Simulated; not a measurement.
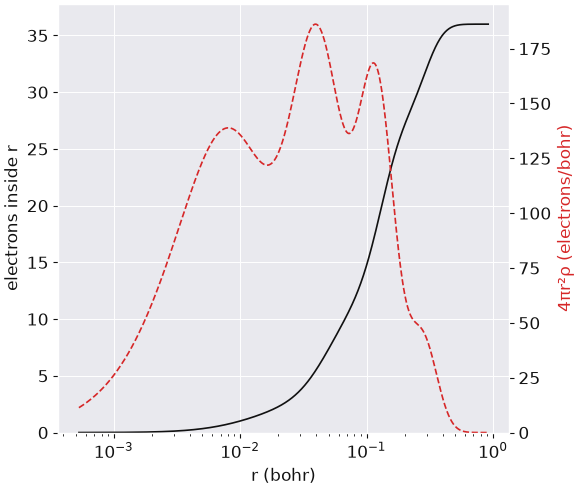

System: the Am⁵⁹⁺ ion, configuration [Kr]. All numbers are computed, not measured: scalar-relativistic Kohn-Sham, BLYP, spin-polarised, spherical densities, finite nucleus (the in-house radial solver).

The plot shows the number of electrons inside radius r (solid) and the radial density 4πr²ρ (dashed).

Describe it and give its main numbers.

The count levels off at 36 electrons. Half of them lie within 0.120 bohr, 90 % within 0.306 bohr and 99 % within 0.455 bohr. The radial density has minima at 0.0164 and 0.0726 bohr, where the count stands at 1.8 and 10.7; these part the shells that the density resolves.

Run time: the run behind this took 0.24 s of wall time on one thread (processor not recorded).
